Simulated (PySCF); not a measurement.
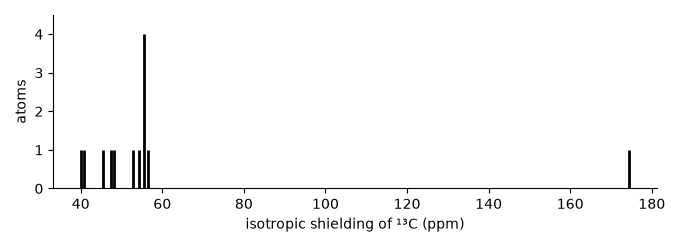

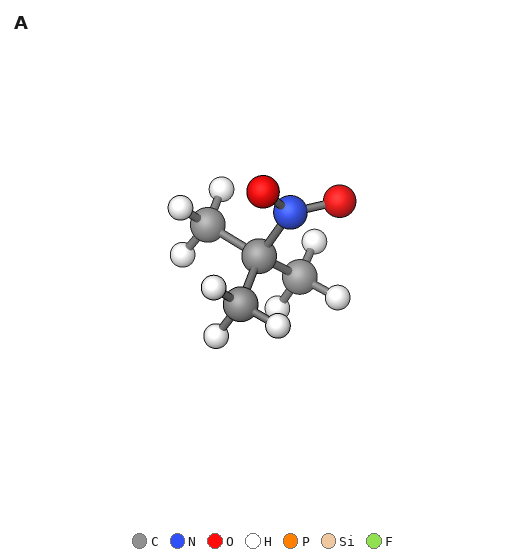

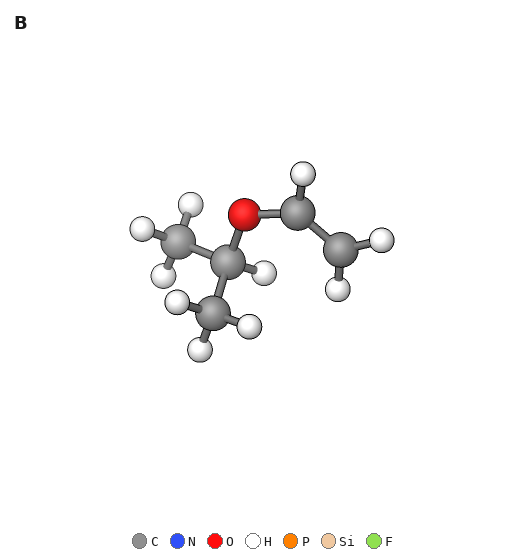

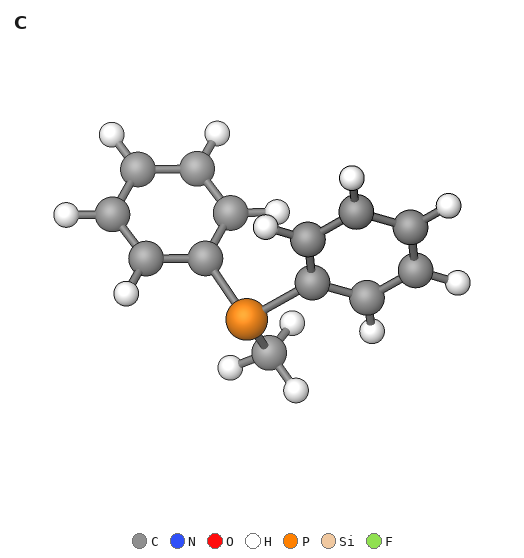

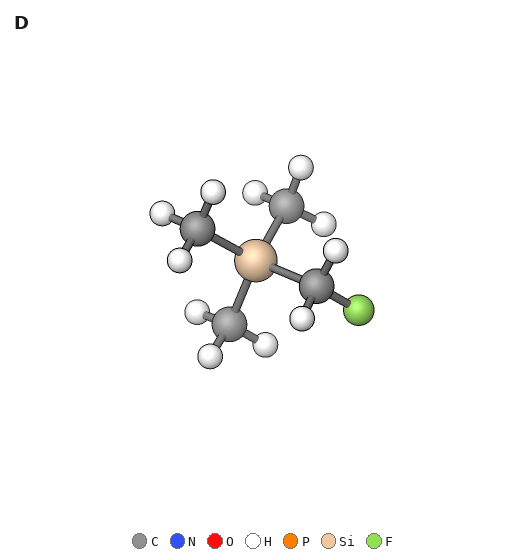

The sticks are computed shieldings of one of the molecules, for one fixed geometry (PBE0-D3(BJ)/def2-SVP) without averaging over rotations. Low shielding means a high chemical shift. Method: GIAO HF/pcSseg-1 NMR shielding, non-relativistic, gas phase (PySCF 2.14.0).

### Which molecule gives this pattern?

C, `CP(c1ccccc1)c1ccccc1`. Its 13 C atoms give lines at 40.0, 40.8, 45.5, 47.5, 48.1, 52.9, 54.2, 55.5 (4 atoms), 56.5, 174.4 ppm.

Run times: 4 timed runs behind this (HF/pcSseg-1 NMR shielding; inputs of 16 to 27 atoms) needed 6.3 to 50 s of wall time each, on one thread of Arm Neoverse N1 or Intel Xeon 6975P-C (where recorded). Some hosts were shared with other jobs.
